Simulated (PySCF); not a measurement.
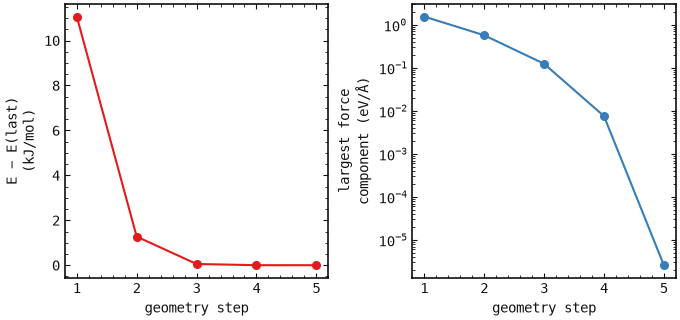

History of a geometry optimisation. The start has point group D∞h, which is kept. A held symmetry can leave a saddle point.

- system: Cr2O molecule, multiplicity 11
- method: UKS-based B3LYP, O def2-SVP, Cr def2-SVP; non-relativistic Hamiltonian; density fitting (PySCF 2.14.0)

How did the optimisation end?

The optimisation met its thresholds at geometry 5, counting the start as the first. The energy fell by about 11 kJ/mol from the first step to the last. The largest force component goes from about 1.6 eV/Å at the start to 2.6 × 10⁻⁶ eV/Å at the end.

Cost: the PySCF run behind this (3 atoms in its input) took 5.9 s of wall time on 4 threads (processor not recorded).
